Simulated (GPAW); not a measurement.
**Magnetic state of Fe6 on W4 110 from several starts**

A self-consistent run ends on one state, which hangs on the start. Several orders of Fe6 on W4 110 are started in GPAW and their energies compared.

Method: PBE; plane waves with GPAW's PAW setups, scalar-relativistic, in GPAW 26.7.0.

### Step 1. The structure

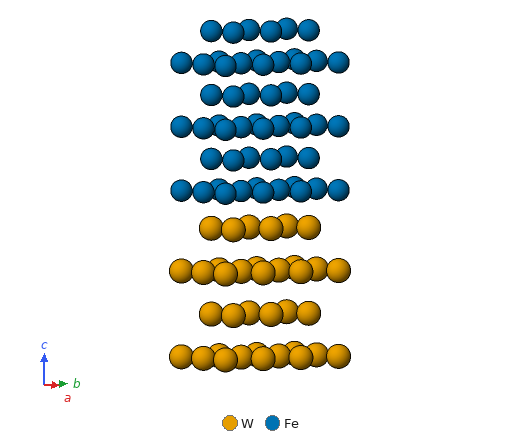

Start, viewed from the side, with the c axis up; tungsten orange, iron blue. 2×3×1 cells are drawn. Some periodic images of atoms are drawn too.

The cell holds 10 atoms: 4 W and 6 Fe. Cell: a = 2.741 Å, b = 2.741 Å, c = 28.994 Å, α = 90.0°, β = 90.0°, γ = 109.5°. ideal sites on the substrate's mesh, layer spacings from atomic volumes, unrelaxed, 12 A of vacuum. Vacuum lies along c.

### Step 2. Start 1: ferro ++++++

The parallel start comes first: it fits the smallest cell, keeps the most symmetry and shows whether parallel moments form.

order1.py reads:

```python
import json
import numpy as np
from ase import Atoms
from ase.parallel import paropen, parprint
from gpaw import GPAW

atoms = Atoms(['W', 'W', 'W', 'W', 'Fe', 'Fe', 'Fe', 'Fe', 'Fe', 'Fe'],
    cell=[[1.5825, -2.237993, 0.0],
         [1.5825, 2.237993, 0.0],
         [0.0, 0.0, 28.9943]],
    scaled_positions=[[0.0, 0.0, 0.206937],
         [0.5, 0.5, 0.284113],
         [0.0, 0.0, 0.36129],
         [0.5, 0.5, 0.438466],
         [0.0, 0.0, 0.505782],
         [0.5, 0.5, 0.563238],
         [0.0, 0.0, 0.620694],
         [0.5, 0.5, 0.678151],
         [0.0, 0.0, 0.735607],
         [0.5, 0.5, 0.793063]],
    pbc=True,
    magmoms=[0.0, 0.0, 0.0, 0.0, 2.6, 2.6, 2.6, 2.6, 2.6, 2.6])
atoms.calc = GPAW(mode={'name': 'pw', 'ecut': 450},
    xc='PBE',
    kpts={'size': (18, 18, 1), 'gamma': True},
    occupations={'name': 'fermi-dirac', 'width': 0.05},
    convergence={'density': 1e-05, 'energy': 1e-05},
    maxiter=250,
    mixer={'name': 'pulay', 'beta': 0.03, 'nmaxold': 8, 'weight': 100},
    symmetry={'tolerance': 1e-4},
    txt='order1.txt')
e = atoms.get_potential_energy(force_consistent=True)
res = {'free_energy': e, 'energy_sigma0': atoms.get_potential_energy(), 'fermi_energy': atoms.calc.get_fermi_level()}
res['moments'] = atoms.get_magnetic_moments().tolist()
res['total'] = atoms.get_magnetic_moment()
parprint('site moments (muB):', np.round(res['moments'], 3))
parprint(f"total moment: {res['total']:.3f} muB")
parprint(f'free energy: {e:.6f} eV')
atoms.calc.write('order1.gpw')
with paropen('results.json', 'w') as f:
    json.dump(res, f)
```

Run with:

```bash
$ OMP_NUM_THREADS=1 mpirun -n 8 gpaw python order1.py > order1.log
```

Numbers of over 12 decimals in the logs are rounded to 6 here.

The log of the run:

```text
site moments (muB): [ 5.000e-03  1.000e-03 -5.000e-03 -8.900e-02  2.100e+00  2.429e+00
  2.365e+00  2.312e+00  2.353e+00  2.772e+00]
total moment: 14.236 muB
free energy: -96.287059 eV

--- order1.txt ---
Input parameters:
  mode=PW(ecut=450),
  convergence={'density': 1e-05, 'energy': 1e-05},
  kpts=MonkhorstPack(size=(18, 18, 1), gamma=True),
  maxiter=250,
  mixer=Pulay(name='pulay', nmaxold=8, beta=0.03, weight=100, sigma=0.015, g_ss=None),
  occupations=Occupations(name='fermi-dirac', width=0.05),
  symmetry=Symmetry(tolerance=0.0001),
  xc=XC(name='PBE')

Diagonalizing LCAO Hamiltonian
Converting LCAO to pw mode

           Fe

       Fe

           Fe

       Fe

           Fe

       Fe

           W

       W

           W

       W

Atoms  # Å, Bohr magnetons
|   | symbol |        x |        y |         z |    initial magnetic moments |
|---|--------|----------|----------|-----------|-----------------------------|
| 0 |      W | 0.000000 | 0.000000 |  5.999993 | ( 0.0000,  0.0000,  0.0000) |
| 1 |      W | 1.582500 | 0.000000 |  8.237658 | ( 0.0000,  0.0000,  0.0000) |
| 2 |      W | 0.000000 | 0.000000 | 10.475351 | ( 0.0000,  0.0000,  0.0000) |
| 3 |      W | 1.582500 | 0.000000 | 12.713015 | ( 0.0000,  0.0000,  0.0000) |
| 4 |     Fe | 0.000000 | 0.000000 | 14.664795 | ( 0.0000,  0.0000,  2.6000) |
| 5 |     Fe | 1.582500 | 0.000000 | 16.330692 | ( 0.0000,  0.0000,  2.6000) |
| 6 |     Fe | 0.000000 | 0.000000 | 17.996588 | ( 0.0000,  0.0000,  2.6000) |
| 7 |     Fe | 1.582500 | 0.000000 | 19.662514 | ( 0.0000,  0.0000,  2.6000) |
| 8 |     Fe | 0.000000 | 0.000000 | 21.328410 | ( 0.0000,  0.0000,  2.6000) |
| 9 |     Fe | 1.582500 | 0.000000 | 22.994307 | ( 0.0000,  0.0000,  2.6000) |

Unit cell  # Å
| periodic |        x |         y |         z |   lengths |     angles |
|----------|----------|-----------|-----------|-----------|------------|
|      yes | 1.582500 | -2.237993 |  0.000000 |  2.740970 |  90.000000 |
|      yes | 1.582500 |  2.237993 |  0.000000 |  2.740970 |  90.000000 |
|      yes | 0.000000 |  0.000000 | 28.994300 | 28.994300 | 109.471222 |

Number of symmetries: 4

BZ-sampling:
  Number of BZ points: 324
  Number of IBZ points: 91

  Monkhorst-Pack size: [18, 18, 1]
  Monkhorst-Pack shift: [0.027778, 0.027778, 0.0]

K-points  # in reciprocal-cell coordinates
|     |                                coordinates |     weight |
|-----|--------------------------------------------|------------|
|   0 | ( -0.00000000,  -0.00000000,   0.00000000) | 0.00308642 |
|   1 | (  0.05555556,  -0.05555556,   0.00000000) | 0.00617284 |
|   2 | (  0.05555556,  -0.00000000,   0.00000000) | 0.01234568 |
|   3 | (  0.05555556,   0.05555556,   0.00000000) | 0.00617284 |
|   4 | (  0.11111111,  -0.11111111,   0.00000000) | 0.00617284 |
|   5 | (  0.11111111,  -0.05555556,   0.00000000) | 0.01234568 |
|   6 | (  0.11111111,  -0.00000000,   0.00000000) | 0.01234568 |
|   7 | (  0.11111111,   0.05555556,   0.00000000) | 0.01234568 |
|   8 | (  0.11111111,   0.11111111,   0.00000000) | 0.00617284 |
|   9 | (  0.16666667,  -0.16666667,   0.00000000) | 0.00617284 |
| ... |                                            |            |
|  90 | (  0.50000000,   0.50000000,   0.00000000) | 0.00308642 |

Plane wave coefficients: 4510
Cutoff: 450.000000 eV

Spin-components: 2 (collinear spins)
Bands:           76
Projectors:      60
Spin-degeneracy: 1
Datatype:        complex128

Parallelization:
  kpt:    8
  domain: 1
  band:   1

Density:
  Valence electrons: 104.0
  Components: 2
  Grid points: [ 14  14 144]
  Charge: 0.0  # |e|

Potential:
  Grid points: [ 14  14 144]

species:
  W:
    name:    Tungsten
    Z:       74.0
    valence: 14
    core:    60
    charge:  0.0  # [|e|]
    compensation charges:
      type: gauss
      rc: 0.40  # [Å]
      lmax: 2
    cutoffs:
      filter: 2.36  # [Å]
      core: 3.02  # [Å]
    projectors
    | kind |    occ | energy [eV] | rcut [Å] |
    |------|--------|-------------|----------|
    |   5s |  2.000 |     -78.830 |    1.344 |
    |   6s |  2.000 |      -5.697 |    1.344 |
    |   5p |  6.000 |     -43.233 |    1.355 |
    |   6p |  0.000 |      -1.367 |    1.355 |
    |   5d |  4.000 |      -4.494 |    1.228 |
    |    d |        |      22.717 |    1.228 |

    Using partial waves for W as LCAO basis

  Fe:
    name:    Iron
    Z:       26.0
    valence: 8
    core:    18
    charge:  0.0  # [|e|]
    compensation charges:
      type: gauss
      rc: 0.33  # [Å]
      lmax: 2
    cutoffs:
      filter: 2.06  # [Å]
      core: 2.67  # [Å]
    projectors
    | kind |    occ | energy [eV] | rcut [Å] |
    |------|--------|-------------|----------|
    |   4s |  2.000 |      -5.291 |    1.164 |
    |   4p |  0.000 |      -1.326 |    1.058 |
    |   3d |  6.000 |      -7.505 |    1.058 |
    |    s |        |      21.920 |    1.164 |
    |    p |        |      25.885 |    1.058 |
    |    d |        |      19.706 |    1.058 |

    Using partial waves for Fe as LCAO basis

Reference energy: -1962803.414220  # eV

eigensolver:
  PPCG
  Converge bands: occupied
  niter=2

density mixing:
  Pulay-Mixer
  Linear mixing parameters: 0.03
  Old densities: 8
  Fourier metric: weight=100, sigma=0.015

occupation numbers:
  Fermi-Dirac:
    width: 0.0500  # eV

poisson solver:
  ecut: 3600.000000  # eV

xc functional:
  name: PBE with 2 nearest neighbor stencil

convergence criteria:
- Maximum integral of absolute [dens]ity change: 1e-05 electrons / valence electron
- Maximum [total energy] change in last 3 cyles: 1e-05 eV / valence electron
- Maximum integral of absolute [eigenst]ate change: 4e-08 eV^2 / valence electron
maximum number of iterations: 250

SCF iterations
|iter     |      energy | eigst |  dens |  magmom |
|---------|-------------|-------|-------|---------|
|iter:   1|       0s | -111.254506 | +0.27 |       | +15.6231|
|iter:   2|      16s | -520.488802 | +1.26 | -0.65 | +15.4381|
|iter:   3|      36s | -130.057190 | +0.59 | -0.15 | +15.3603|
|iter:   4|      54s |  -97.644266 | +0.09 | -0.51 | +15.3463|
|iter:   5|      70s |  -97.340908 | -0.74 | -0.97 | +15.3338|
|iter:   6|      86s |  -97.303026 | -1.90 | -1.08 | +15.3289|
|iter:   7|     101s |  -96.908697 | -2.56 | -1.09 | +15.3068|
|iter:   8|     119s |  -96.723201 | -2.49 | -1.12 | +15.2537|
|iter:   9|     137s |  -96.075931 | -2.00 | -1.15 | +15.1647|
|iter:  10|     156s |  -95.922951 | -1.93 | -1.26 | +15.0431|
[... 39 iterations left out ...]
|iter:  50|     738s |  -96.258136c| -7.98c| -4.51 | +14.2352|
|iter:  51|     747s |  -96.258136c| -8.28c| -4.58 | +14.2353|
|iter:  52|     755s |  -96.258136c| -8.14c| -4.61 | +14.2358|
|iter:  53|     764s |  -96.258137c| -8.42c| -4.72 | +14.2361|
|iter:  54|     773s |  -96.258136c| -8.49c| -4.78 | +14.2361|
|iter:  55|     782s |  -96.258136c| -8.93c| -4.86 | +14.2361|
|iter:  56|     791s |  -96.258136c| -9.31c| -4.88 | +14.2361|
|iter:  57|     799s |  -96.258136c| -8.79c| -4.92 | +14.2362|
|iter:  58|     809s |  -96.258137c| -8.86c| -4.99 | +14.2364|
|iter:  59|     817s |  -96.258137c| -9.19c| -5.12c| +14.2364|

Converged in 59 steps
Energy contributions relative to reference atoms: (reference = -1962803.414220)

Energy contributions:
  Kinetic:          77.212737
  Coulomb:         -74.559390
  Zero:              0.857531
  External:          0.000000
  Xc:              -99.740092
  Entropy:          -0.057844
  Spinorbit:         0.000000
  ----------------------------
  Free energy:     -96.287059
  Extrapolated:    -96.258137

dipole moment: (-46.830795, -0.000000, 0.096653)  # |e|*Ang

Total magnetic moment: (0.000000, 0.000000, 14.236351)

Local magnetic moments
|        x |        y |         z |
|----------|----------|-----------|
| 0.000000 | 0.000000 |  0.005404 |  # W    0
| 0.000000 | 0.000000 |  0.000922 |  # W    1
| 0.000000 | 0.000000 | -0.004513 |  # W    2
| 0.000000 | 0.000000 | -0.089220 |  # W    3
| 0.000000 | 0.000000 |  2.100084 |  # Fe   4
| 0.000000 | 0.000000 |  2.429159 |  # Fe   5
| 0.000000 | 0.000000 |  2.365373 |  # Fe   6
| 0.000000 | 0.000000 |  2.312237 |  # Fe   7
| 0.000000 | 0.000000 |  2.353425 |  # Fe   8
| 0.000000 | 0.000000 |  2.772424 |  # Fe   9

Fermi level: 6.409
Eigenvalues  # (at kpt = [-0.000, -0.000, 0.000])
| band index |      eig [eV] | occ [0-1] |      eig [eV] | occ [0-1] |
|------------|---------------|-----------|---------------|-----------|
|          0 |       -67.567 |     1.000 |       -67.566 |     1.000 |
|        ... |               |           |               |           |
|         45 |         4.828 |     1.000 |         6.696 |     0.003 |
|         46 |         4.883 |     1.000 |         6.791 |     0.000 |
|         47 |         4.895 |     1.000 |         6.801 |     0.000 |
|         48 |         4.952 |     1.000 |         7.007 |     0.000 |
|         49 |         4.985 |     1.000 |         7.153 |     0.000 |
|         50 |         5.048 |     1.000 |         7.247 |     0.000 |
|         51 |         5.058 |     1.000 |         7.350 |     0.000 |
|         52 |         5.061 |     1.000 |         7.414 |     0.000 |
|         53 |         5.073 |     1.000 |         7.469 |     0.000 |
|         54 |         5.165 |     1.000 |         7.548 |     0.000 |
|         55 |         5.232 |     1.000 |         7.558 |     0.000 |
|         56 |         5.487 |     1.000 |         7.559 |     0.000 |
|         57 |         5.616 |     1.000 |         7.604 |     0.000 |
|         58 |         5.779 |     1.000 |         7.758 |     0.000 |
|         59 |         5.819 |     1.000 |         7.870 |     0.000 |
|         60 |         6.119 |     0.997 |         7.939 |     0.000 |
|        ... |               |           |               |           |
|         75 |         9.689 |     0.000 |        10.068 |     0.000 |

No gap
No difference between direct/indirect transitions
```

Run time: 14 min. Hardware: 8 MPI ranks of Intel Xeon Platinum 8175M at 2.50GHz (Skylake/Cascade Lake), shared host; peak memory 3 GiB; 1.9 h of CPU time.

Spin moment in the augmentation sphere by atom:

| atom | spin moment in the augmentation sphere (μB) |
| --- | --- |
| W1 | 0.01 |
| W2 | 0.00 |
| W3 | 0.00 |
| W4 | -0.09 |
| Fe5 | 2.10 |
| Fe6 | 2.43 |
| Fe7 | 2.37 |
| Fe8 | 2.31 |
| Fe9 | 2.35 |
| Fe10 | 2.77 |

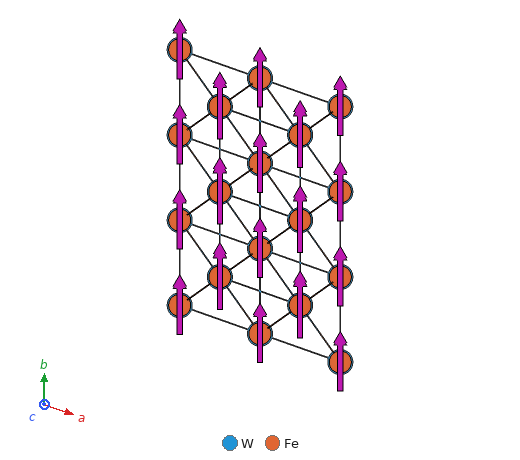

Spin moment in the augmentation sphere as arrows, the longest 2.77 μB. Up and down stand for the sign. Arrows give size and sign along the axis of quantisation, drawn up and down the page. Bonds to atoms that aren't drawn are left out. 2×3×1 cells are drawn. Some periodic images of atoms are drawn too.

Numbers from this step:

```
magnetization : 14.24 μB
final state   : ferromagnetic
```

After 59 cycles the largest moment stands at 2.77 μB.

(Part 1 of 2 ends here.)

[Logs and program files are shortened in this print: banners, set-up blocks, solver, clock and traceback lines can be left out without a mark of their own.]

[Logs are printed without paths, hosts, clocks, repeated set-up lines and the standing remarks that a program may print on its own settings, such as how far it seeks lower states.]

[Hosts, paths, dates, database ids (printed as entryN), source tags and the programs' standing remarks are cut or masked in the printed files.]

[Where a cell is said to come from a database of computed structures, the database is the Materials Project.]
